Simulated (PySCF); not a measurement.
# C3H15BN2Si: what the fields show

```xyz
22

C    -2.5463   -0.3705   -0.8417
N    -1.1325   -0.1187   -0.9621
B    -0.1538   -0.3881    0.1015
C     1.2284   -1.0818   -0.4141
Si    2.5883   -1.3883    0.8569
N     0.3708    1.2116    0.5815
C    -0.6828    2.0327    1.1591
H    -2.8455   -0.2290    0.1955
H    -2.8336   -1.3923   -1.1350
H    -3.1189    0.3264   -1.4661
H    -0.8247   -0.2352   -1.9163
H    -0.6141   -0.8280    1.1059
H     1.6443   -0.5113   -1.2521
H     0.9670   -2.0546   -0.8390
H     3.7751   -2.0070    0.2514
H     2.1389   -2.2313    1.9658
H     3.0542   -0.1087    1.4466
H     1.1458    1.0850    1.2245
H     0.7183    1.6286   -0.2759
H    -0.3465    3.0488    1.3808
H    -1.0327    1.5634    2.0758
H    -1.5104    2.0679    0.4541
```

Geometry: GFN2-xTB.

These are results of PBE0/pcSseg-1, SCF density, gas phase, non-relativistic (PySCF), not measurements.

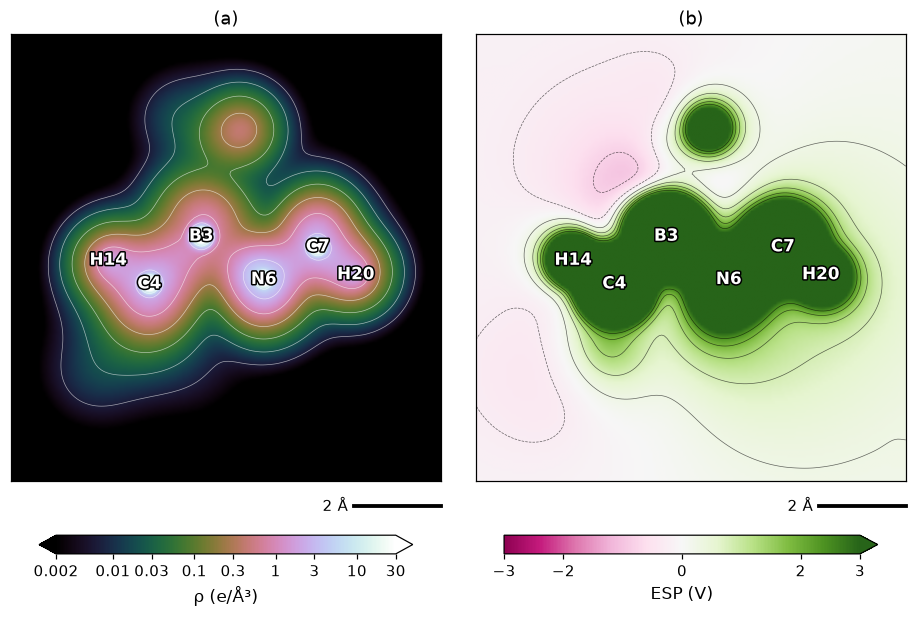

Figure 1. (a) total electron density; (b) molecular electrostatic potential on the plane of atoms C4, B3 and N6.

Q: What do the fields say about this system?

A: The section cuts through B, C, N and H sites. C–N (1.46 Å): ρ at the midpoint is about 1.9 e/Å³. C–B (1.63 Å): ρ at the midpoint is about 1.2 e/Å³. C–H (1.09 Å): ρ is about 1.9 e/Å³ halfway. In this plane, outside the dense part of the molecule, the potential is most negative (−1.0 V) near N2, which lies off the plane.

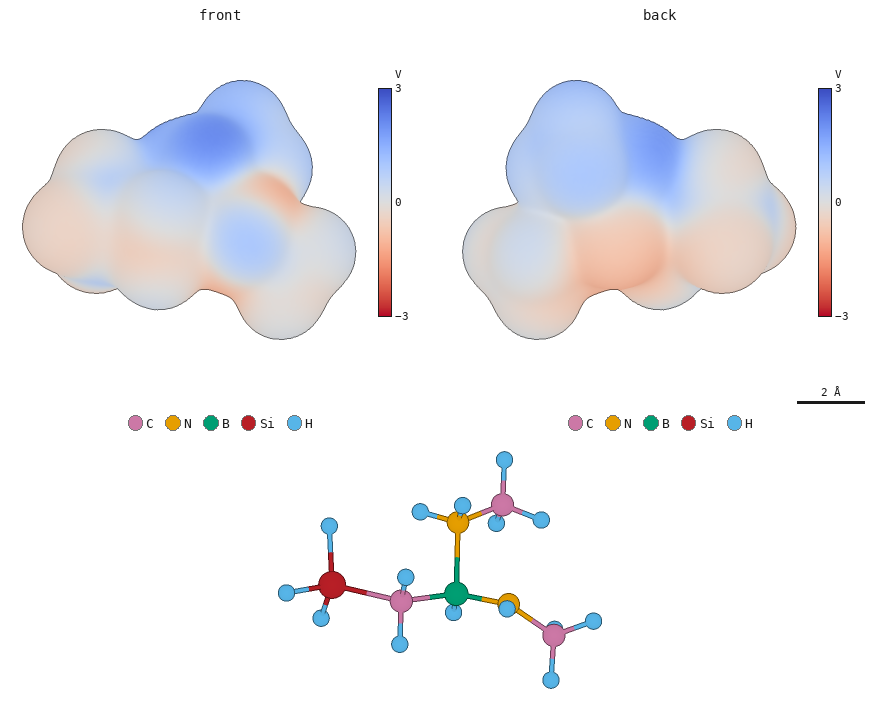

Figure 2. The molecular electrostatic potential painted on the density surface at 0.002 e/bohr³, seen from the front and from behind; the colour scale runs from red (negative) to blue (positive). The bare structure is drawn below in the same view.

Q: Which sites attract a positive test charge, and which a negative one?

A: A positive charge is drawn to the negative regions and a negative charge to the positive ones. The most negative region (about −1.0 V, or −23 kcal/mol for a unit charge) lies over H12, the most positive (about +2.0 V, or +46 kcal/mol for a unit charge) over H19.

Time and hardware: the PBE0/pcSseg-1 NMR shielding run behind this (22 atoms in its input) took 2.4 min of wall time on one thread of Intel Xeon at 2.5 GHz, with a peak memory of 0.89 GiB. The host was shared with other jobs.
